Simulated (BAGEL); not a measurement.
# CH5GaS (SMILES C[S][GaH2]): a chain of runs

Wanted: energy and forces (RI-MP2/cc-pVDZ), then energy and forces (RI-MP2/cc-pV(D+d)Z), then energy and forces (RI-MP2/cc-pVTZ), then energy and forces (RI-MP2/cc-pV(T+d)Z) of CH5GaS. 

The results are computed with BAGEL 1.2.2.

## 1. The molecule

The species is CH5GaS (8 atoms), meant as a singlet with charge 0. SMILES: `C[S][GaH2]`. Geometry: a GFN2-xTB relaxation, a rough one for these elements and not checked as a minimum.

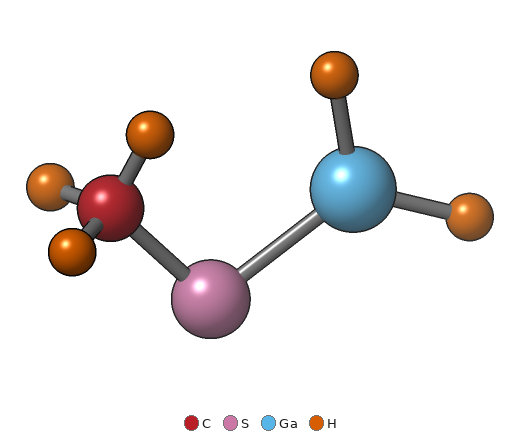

Viewed from a chosen angle; carbon red, sulfur pink, gallium blue, hydrogen orange.

## 2. Energy and forces at RI-MP2/cc-pVDZ (density fitting with tzvpp-jkfit, property dipole) (run 1)

File job.json:

```json
{ "bagel" : [

{
  "title" : "molecule",
  "basis" : "cc-pvdz.json",
  "df_basis" : "tzvpp-jkfit",
  "angstrom" : true,
  "geometry" : [
    { "atom" : "C", "xyz" : [   -0.676370,    1.126080,   -0.393200 ] },
    { "atom" : "S", "xyz" : [   -1.264230,   -0.532450,    0.144500 ] },
    { "atom" : "Ga", "xyz" : [    0.721380,   -1.456840,    0.502250 ] },
    { "atom" : "H", "xyz" : [   -0.949270,    1.261060,   -1.435470 ] },
    { "atom" : "H", "xyz" : [    0.408840,    1.206860,   -0.272580 ] },
    { "atom" : "H", "xyz" : [   -1.177390,    1.869700,    0.218510 ] },
    { "atom" : "H", "xyz" : [    1.987350,   -0.535600,    0.269240 ] },
    { "atom" : "H", "xyz" : [    0.949690,   -2.938810,    0.966760 ] }
  ]
},
{
  "title" : "force",
  "method" : [
    { "title" : "mp2", "charge" : 0, "ncore" : 15 }
  ]
}

]}
```

The basis set cc-pVDZ is read from a file made from the Basis Set Exchange's data (not shown).

Command:

```bash
$ BAGEL_NUM_THREADS=1 BAGEL job.json > job.out
```

Standard output:

```text
* using 1 threads per process

  ===============================================================
  ===============================================================

  *** Geometry ***

  { "atom" : "C", "xyz" : [     -1.278154,      2.127983,     -0.743040 ] },
  { "atom" : "S", "xyz" : [     -2.389048,     -1.006185,      0.273065 ] },
  { "atom" : "Ga", "xyz" : [      1.363211,     -2.753029,      0.949115 ] },
[... 4 lines of this table left out ...]
  { "atom" : "H", "xyz" : [      1.794654,     -5.553546,      1.826912 ] },

  Number of auxiliary basis functions:      559

  Since a DF basis is specified, we compute 2- and 3-index integrals:
    o Being stored without compression. Storage requirement is 0.032 GB

[... 20 lines left out ...]
    * SCF iteration converged.
[... 1 line left out ...]
    * Permanent dipole moment:
[... 6 lines left out ...]
      MP2 correlation energy:   -0.3674291828
[... 1 line left out ...]
    * Permanent dipole moment: MP2 unrelaxed
[... 10 lines left out ...]
    * Permanent dipole moment: MP2 relaxed
[... 2 lines left out ...]
  * Nuclear energy gradient

    o Atom   0
        x         -0.0007573182
        y          0.0089421265
        z         -0.0034737754
    o Atom   1
        x         -0.0065337650
        y          0.0054439274
        z         -0.0019013399
    o Atom   2
        x         -0.0060422437
        y          0.0012319260
        z         -0.0006142815
    o Atom   3
        x          0.0015015086
        y         -0.0029274267
        z          0.0094921625
    o Atom   4
        x         -0.0025466703
        y         -0.0028609338
        z          0.0006547384
    o Atom   5
        x          0.0036229687
        y         -0.0082856029
        z         -0.0049778412
    o Atom   6
        x          0.0052214720
        y          0.0001021064
        z          0.0001910020
    o Atom   7
        x          0.0055340478
        y         -0.0016461227
        z          0.0006293351

    * METHOD: FORCE                               13.41

  ===============================================================
```

It took 15 s on 1 thread of Intel Xeon at 2.50GHz (Skylake/Cascade Lake), shared host; peak memory 0.26 GiB.

## 3. Energy and forces at RI-MP2/cc-pV(D+d)Z (density fitting with tzvpp-jkfit, property dipole) (run 2)

File input.json:

```json
{ "bagel": [

{
  "title": "molecule",
  "basis": "cc-pv_d+d_z.json",
  "df_basis": "tzvpp-jkfit",
  "angstrom": true,
  "geometry": [
    { "atom": "C", "xyz": [      -0.676370,       1.126080,      -0.393200 ] },
    { "atom": "S", "xyz": [      -1.264230,      -0.532450,       0.144500 ] },
    { "atom": "Ga", "xyz": [       0.721380,      -1.456840,       0.502250 ] },
    { "atom": "H", "xyz": [      -0.949270,       1.261060,      -1.435470 ] },
    { "atom": "H", "xyz": [       0.408840,       1.206860,      -0.272580 ] },
    { "atom": "H", "xyz": [      -1.177390,       1.869700,       0.218510 ] },
    { "atom": "H", "xyz": [       1.987350,      -0.535600,       0.269240 ] },
    { "atom": "H", "xyz": [       0.949690,      -2.938810,       0.966760 ] }
  ]
},

{
  "title": "force",
  "method": [
    {
      "title": "mp2",
      "ncore": 15
    }
  ]
}

]}
```

The basis set cc-pV(D+d)Z is read from a file made from the Basis Set Exchange's data (not shown).

Command:

```bash
$ BAGEL_NUM_THREADS=1 BAGEL input.json > input.out
```

Standard output:

```text
* using 1 threads per process

  ===============================================================
  ===============================================================

  *** Geometry ***

  { "atom" : "C", "xyz" : [     -1.278154,      2.127983,     -0.743040 ] },
  { "atom" : "S", "xyz" : [     -2.389048,     -1.006185,      0.273065 ] },
  { "atom" : "Ga", "xyz" : [      1.363211,     -2.753029,      0.949115 ] },
[... 4 lines of this table left out ...]
  { "atom" : "H", "xyz" : [      1.794654,     -5.553546,      1.826912 ] },

  Number of auxiliary basis functions:      559

  Since a DF basis is specified, we compute 2- and 3-index integrals:
    o Being stored without compression. Storage requirement is 0.035 GB

[... 20 lines left out ...]
    * SCF iteration converged.
[... 1 line left out ...]
    * Permanent dipole moment:
[... 6 lines left out ...]
      MP2 correlation energy:   -0.3691385782
[... 1 line left out ...]
    * Permanent dipole moment: MP2 unrelaxed
[... 10 lines left out ...]
    * Permanent dipole moment: MP2 relaxed
[... 2 lines left out ...]
  * Nuclear energy gradient

    o Atom   0
        x          0.0001817411
        y          0.0118948679
        z         -0.0044255733
    o Atom   1
        x         -0.0083281934
        y          0.0030432907
        z         -0.0011497089
    o Atom   2
        x         -0.0051427842
        y          0.0007266872
        z         -0.0004229733
    o Atom   3
        x          0.0015172565
        y         -0.0029460063
        z          0.0095710501
    o Atom   4
        x         -0.0025869849
        y         -0.0028736433
        z          0.0006498848
    o Atom   5
        x          0.0036591444
        y         -0.0083508060
        z         -0.0050256252
    o Atom   6
        x          0.0051945770
        y          0.0001317798
        z          0.0001813541
    o Atom   7
        x          0.0055052433
        y         -0.0016261699
        z          0.0006215916

    * METHOD: FORCE                               13.08

  ===============================================================
```

It took 15 s on 1 thread of Intel Xeon at 2.50GHz (Skylake/Cascade Lake), shared host; peak memory 0.26 GiB.

## 4. Energy and forces at RI-MP2/cc-pVTZ (density fitting with tzvpp-jkfit, property dipole) (run 3)

File input.json:

```json
{ "bagel" : [

{
  "title" : "molecule",
  "basis" : "cc-pvtz.json",
  "df_basis" : "tzvpp-jkfit",
  "angstrom" : true,
  "geometry" : [
    { "atom" : "C", "xyz" : [      -0.676370,       1.126080,      -0.393200 ] },
    { "atom" : "S", "xyz" : [      -1.264230,      -0.532450,       0.144500 ] },
    { "atom" : "Ga", "xyz" : [       0.721380,      -1.456840,       0.502250 ] },
    { "atom" : "H", "xyz" : [      -0.949270,       1.261060,      -1.435470 ] },
    { "atom" : "H", "xyz" : [       0.408840,       1.206860,      -0.272580 ] },
    { "atom" : "H", "xyz" : [      -1.177390,       1.869700,       0.218510 ] },
    { "atom" : "H", "xyz" : [       1.987350,      -0.535600,       0.269240 ] },
    { "atom" : "H", "xyz" : [       0.949690,      -2.938810,       0.966760 ] }
  ]
},

{
  "title" : "force",
  "method" : [
    { "title" : "mp2", "ncore" : 15 }
  ]
}

]}
```

The basis set cc-pVTZ is read from a file made from the Basis Set Exchange's data (not shown).

Command:

```bash
$ BAGEL_NUM_THREADS=1 BAGEL input.json > input.out
```

Standard output:

```text
* using 1 threads per process

  ===============================================================
  ===============================================================

  *** Geometry ***

  { "atom" : "C", "xyz" : [     -1.278154,      2.127983,     -0.743040 ] },
  { "atom" : "S", "xyz" : [     -2.389048,     -1.006185,      0.273065 ] },
  { "atom" : "Ga", "xyz" : [      1.363211,     -2.753029,      0.949115 ] },
[... 4 lines of this table left out ...]
  { "atom" : "H", "xyz" : [      1.794654,     -5.553546,      1.826912 ] },

  Number of auxiliary basis functions:      559

  Since a DF basis is specified, we compute 2- and 3-index integrals:
    o Being stored without compression. Storage requirement is 0.140 GB

[... 20 lines left out ...]
    * SCF iteration converged.
[... 1 line left out ...]
    * Permanent dipole moment:
[... 6 lines left out ...]
      MP2 correlation energy:   -0.5198169268
[... 1 line left out ...]
    * Permanent dipole moment: MP2 unrelaxed
[... 10 lines left out ...]
    * Permanent dipole moment: MP2 relaxed
[... 2 lines left out ...]
  * Nuclear energy gradient

    o Atom   0
        x         -0.0018862471
        y          0.0027942418
        z         -0.0013131882
    o Atom   1
        x         -0.0148564143
        y          0.0046891156
        z         -0.0018856861
    o Atom   2
        x         -0.0026598572
        y         -0.0006737070
        z          0.0000898094
    o Atom   3
        x         -0.0009646111
        y         -0.0012869472
        z         -0.0005290924
    o Atom   4
        x          0.0068662434
        y         -0.0012795956
        z          0.0013860092
    o Atom   5
        x         -0.0009928365
        y         -0.0008982480
        z          0.0007196489
    o Atom   6
        x          0.0084115555
        y          0.0021394583
        z         -0.0003026413
    o Atom   7
        x          0.0060821672
        y         -0.0054843181
        z          0.0018351404

    * METHOD: FORCE                               35.82

  ===============================================================
```

Run time: 38 s. Hardware: 1 thread of Intel Xeon at 2.50GHz (Skylake/Cascade Lake), shared host; peak memory 0.68 GiB.

## 5. Energy and gradient at RI-MP2/cc-pV(T+d)Z (density fitting with tzvpp-jkfit, property dipole) (run 4)

File job.json:

```json
{ "bagel": [

{
  "title": "molecule",
  "basis": "cc-pv_t+d_z.json",
  "df_basis": "tzvpp-jkfit",
  "angstrom": true,
  "geometry": [
    { "atom": "C", "xyz": [      -0.676370,       1.126080,      -0.393200 ] },
    { "atom": "S", "xyz": [      -1.264230,      -0.532450,       0.144500 ] },
    { "atom": "Ga", "xyz": [       0.721380,      -1.456840,       0.502250 ] },
    { "atom": "H", "xyz": [      -0.949270,       1.261060,      -1.435470 ] },
    { "atom": "H", "xyz": [       0.408840,       1.206860,      -0.272580 ] },
    { "atom": "H", "xyz": [      -1.177390,       1.869700,       0.218510 ] },
    { "atom": "H", "xyz": [       1.987350,      -0.535600,       0.269240 ] },
    { "atom": "H", "xyz": [       0.949690,      -2.938810,       0.966760 ] }
  ]
},

{
  "title": "force",
  "method": [
    {
      "title": "mp2",
      "ncore": 15
    }
  ]
}

]}
```

The basis set cc-pV(T+d)Z is read from a file made from the Basis Set Exchange's data (not shown).

Command:

```bash
$ BAGEL_NUM_THREADS=1 BAGEL job.json > job.out
```

Standard output:

```text
* using 1 threads per process

  ===============================================================
  ===============================================================

  *** Geometry ***

  { "atom" : "C", "xyz" : [     -1.278154,      2.127983,     -0.743040 ] },
  { "atom" : "S", "xyz" : [     -2.389048,     -1.006185,      0.273065 ] },
  { "atom" : "Ga", "xyz" : [      1.363211,     -2.753029,      0.949115 ] },
[... 4 lines of this table left out ...]
  { "atom" : "H", "xyz" : [      1.794654,     -5.553546,      1.826912 ] },

  Number of auxiliary basis functions:      559

  Since a DF basis is specified, we compute 2- and 3-index integrals:
    o Being stored without compression. Storage requirement is 0.148 GB

[... 20 lines left out ...]
    * SCF iteration converged.
[... 1 line left out ...]
    * Permanent dipole moment:
[... 6 lines left out ...]
      MP2 correlation energy:   -0.5200997570
[... 1 line left out ...]
    * Permanent dipole moment: MP2 unrelaxed
[... 10 lines left out ...]
    * Permanent dipole moment: MP2 relaxed
[... 2 lines left out ...]
  * Nuclear energy gradient

    o Atom   0
        x         -0.0014713472
        y          0.0041430928
        z         -0.0017473296
    o Atom   1
        x         -0.0157125552
        y          0.0036122102
        z         -0.0015504659
    o Atom   2
        x         -0.0022082135
        y         -0.0009241540
        z          0.0001853834
    o Atom   3
        x         -0.0009547543
        y         -0.0012954605
        z         -0.0004911449
    o Atom   4
        x          0.0068529770
        y         -0.0012848313
        z          0.0013831509
    o Atom   5
        x         -0.0009724858
        y         -0.0009296553
        z          0.0006962725
    o Atom   6
        x          0.0083981926
        y          0.0021529063
        z         -0.0003068730
    o Atom   7
        x          0.0060681862
        y         -0.0054741085
        z          0.0018310065

    * METHOD: FORCE                               36.43

  ===============================================================
```

It took 39 s on 1 thread of Intel Xeon at 2.50GHz (Skylake/Cascade Lake), shared host; peak memory 0.71 GiB.

## 6. All runs side by side

| run | level | energy (Eh) | dipole moment (D) | correlation energy (mEh) | largest force (eV/Å) | wall time |
| --- | --- | --- | --- | --- | --- | --- |
| 1 | RI-MP2/cc-pVDZ (density fitting with tzvpp-jkfit, property dipole) | -2361.910129 | 1.26 | -367.4 | 0.531 | 15 s |
| 2 | RI-MP2/cc-pV(D+d)Z (density fitting with tzvpp-jkfit, property dipole) | -2361.914374 | 1.24 | -369.1 | 0.653 | 15 s |
| 3 | RI-MP2/cc-pVTZ (density fitting with tzvpp-jkfit, property dipole) | -2362.164351 | 1.25 | -519.8 | 0.807 | 38 s |
| 4 | RI-MP2/cc-pV(T+d)Z (density fitting with tzvpp-jkfit, property dipole) | -2362.166002 | 1.24 | -520.1 | 0.833 | 39 s |

Convergence of the dipole moment (of the density that the program reports) of singlet CH5GaS with the basis set, against the last point:

| basis set | from the last (D) | wall time |
| --- | --- | --- |
| cc-pVDZ | +0.0113 | 15 s |
| cc-pV(D+d)Z | -0.0085 | 15 s |
| cc-pVTZ | +0.0082 | 38 s |
| cc-pV(T+d)Z | +0.0000 | 39 s |

Convergence of the total energy of singlet CH5GaS with the basis set, against the last point:

| basis set | from the last (mEh) | wall time |
| --- | --- | --- |
| cc-pVDZ | +255.872 | 15 s |
| cc-pV(D+d)Z | +251.628 | 15 s |
| cc-pVTZ | +1.650 | 38 s |
| cc-pV(T+d)Z | +0.000 | 39 s |

## 7. Summary of results

| quantity | value |
| --- | --- |
| run 4, RI-MP2/cc-pV(T+d)Z: total energy | -2362.16600 Eh |
| run 4, RI-MP2/cc-pV(T+d)Z: dipole moment (of the density that the program reports) | 1.24 D |
| run 4, RI-MP2/cc-pV(T+d)Z: correlation energy (15 core orbitals frozen) | -520.1 mEh |
| run 4, RI-MP2/cc-pV(T+d)Z: largest force on an atom | 0.833 eV/Å |

For the dipole moment (of the density that the program reports) of singlet CH5GaS to stay within 0.01 D of the last point, cc-pV(D+d)Z is the first point of the series from which all later ones do (15 s against 39 s). The dipole moment (its size) runs from 1.24 D (RI-MP2/cc-pV(D+d)Z) to 1.26 D (RI-MP2/cc-pVDZ). All runs together took 1.8 min, the longest 39 s.
